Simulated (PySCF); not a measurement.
**C4H6O: NMR shielding calculation**

C4H6O (2,3-dihydrofuran), SMILES C1=COCC1, computed with GIAO PBE0/pcSseg-1 NMR shielding, non-relativistic, gas phase (PySCF 2.14.0).

The geometry comes from this level: PBE0-D3(BJ)/def2-SVP. Figures and captions count atoms from 1; the log counts them from 0 in places.

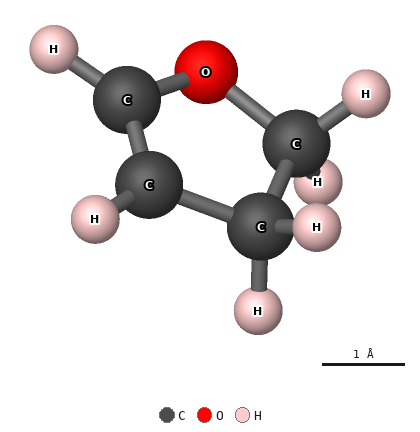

**Figure 1.** The structure as given in the input (ball-and-stick view, seen at a tilt). Bond lengths as drawn: C–C 1.34 to 1.54 Å, C–H 1.09 to 1.10 Å and C–O 1.35 to 1.43 Å.

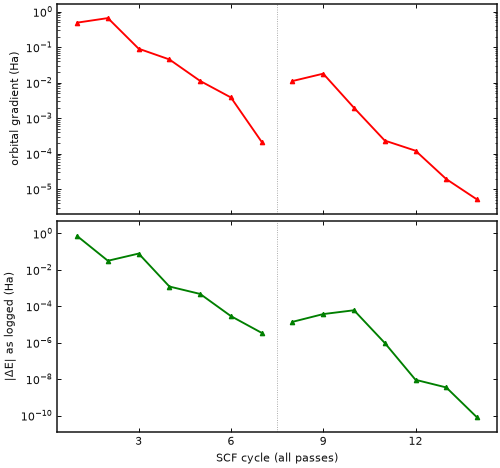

**Figure 2.** Convergence of the self-consistent field: orbital gradient and size of the energy change against the SCF cycle. The dotted line marks the change from a coarse to the final integration grid. The first 7 cycles use a coarse grid, the final grid takes over at cycle 8, and the field converges after 14 cycles in all.

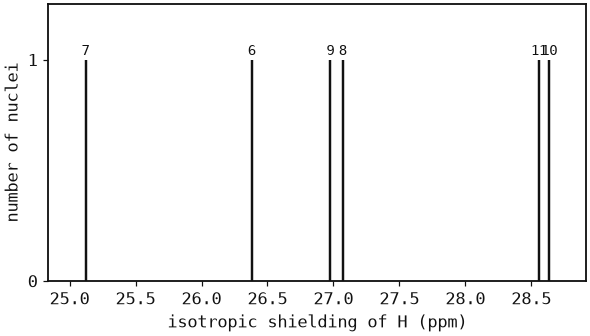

**Figure 3.** Isotropic shieldings of the hydrogen nuclei in this fixed geometry, labelled by atom number; shielding grows to the right, so chemical shift grows to the left. The least shielded is H7 (25.1 ppm), the most shielded H10 (28.6 ppm).

The input and output of the run follow.

### Input
```
{"job": {"kind": "nmr", "xc": "PBE0", "basis": "pcSseg-1", "pop": false}, "charge": 0, "multiplicity": 1}
C      1.053384     0.550883    -0.043197
C      1.188024    -0.777310    -0.009279
O      0.033980    -1.477659     0.035520
C     -1.040220    -0.530890     0.084722
C     -0.416721     0.875117    -0.038226
H      1.864324     1.275232    -0.090947
H      2.093260    -1.386389    -0.016650
H     -1.572151    -0.671273     1.039007
H     -1.739127    -0.766529    -0.731350
H     -0.706179     1.528787     0.801620
H     -0.731093     1.391875    -0.961856
```

The first line tells a small driver script what to run in PySCF; the rest is the geometry in Å.

Launch command:
```bash
OMP_NUM_THREADS=1 python <driver script> task.json out
```

### What the program printed
```
coarse grid: 9152 points
cycle   1  E = -230.8377201053  dE =  7.233e-01  |g| = 4.930e-01  |ddm| = 2.909e+00
cycle   2  E = -230.8061623565  dE =  3.156e-02  |g| = 6.627e-01  |ddm| = 7.776e-01
cycle   3  E = -230.8846040745  dE = -7.844e-02  |g| = 9.115e-02  |ddm| = 4.595e-01
cycle   4  E = -230.8858191144  dE = -1.215e-03  |g| = 4.539e-02  |ddm| = 9.056e-02
cycle   5  E = -230.8862942857  dE = -4.752e-04  |g| = 1.126e-02  |ddm| = 4.321e-02
cycle   6  E = -230.8863230333  dE = -2.875e-05  |g| = 3.856e-03  |ddm| = 1.168e-02
cycle   7  E = -230.8863264930  dE = -3.460e-06  |g| = 2.166e-04  |ddm| = 3.070e-03
final grid: 88272 points
cycle   8  E = -230.9275331596  dE = -1.394e-05  |g| = 1.120e-02  |ddm| = 1.974e-02
cycle   9  E = -230.9274959223  dE =  3.724e-05  |g| = 1.805e-02  |ddm| = 1.699e-02
cycle  10  E = -230.9275562987  dE = -6.038e-05  |g| = 1.977e-03  |ddm| = 1.160e-02
cycle  11  E = -230.9275572666  dE = -9.679e-07  |g| = 2.362e-04  |ddm| = 1.793e-03
cycle  12  E = -230.9275572758  dE = -9.153e-09  |g| = 1.225e-04  |ddm| = 2.315e-04
cycle  13  E = -230.9275572793  dE = -3.481e-09  |g| = 1.946e-05  |ddm| = 1.008e-04
cycle  14  E = -230.9275572793  dE = -7.867e-11  |g| = 5.184e-06  |ddm| = 1.717e-05
converged SCF energy = -230.9275572793

GIAO shielding tensors (ppm)
atom      isotropic    diamagn.    paramagn.     s11        s22        s33       span
  0 C       83.665     255.976    -172.311    -15.748    124.794    141.949    157.697
  1 C       30.278     251.136    -220.858    -69.864     67.323     93.375    163.240
  2 O      205.870     395.598    -189.728    129.880    200.301    287.428    157.548
  3 C      114.312     244.593    -130.281     73.425    101.623    167.890     94.465
  4 C      152.546     247.864     -95.318    130.385    158.519    168.733     38.347
  5 H       26.381      30.828      -4.447     24.910     25.586     28.648      3.738
  6 H       25.121      29.156      -4.035     23.362     24.542     27.458      4.096
  7 H       27.071      28.857      -1.786     22.400     26.693     32.120      9.719
  8 H       26.977      28.779      -1.802     22.770     26.504     31.657      8.887
  9 H       28.636      29.416      -0.780     24.817     26.249     34.842     10.025
 10 H       28.558      29.372      -0.815     24.525     26.195     34.953     10.428
```

### Key numbers

```csv
quantity,value
outcome,converged
total energy,−230.927557 hartree
HOMO,−6.06 eV
LUMO,0.91 eV
dipole moment,1.17 D
"isotropic shielding, C",30.3 to 152.5 ppm
"isotropic shielding, O",205.9 ppm
"isotropic shielding, H",25.1 to 28.6 ppm
hardware,"1 CPU thread, shared host"
wall time,7.1 s
peak memory,0.56 GiB
```

Hardware used: one thread of Arm Neoverse V2. The machine was shared with other jobs.
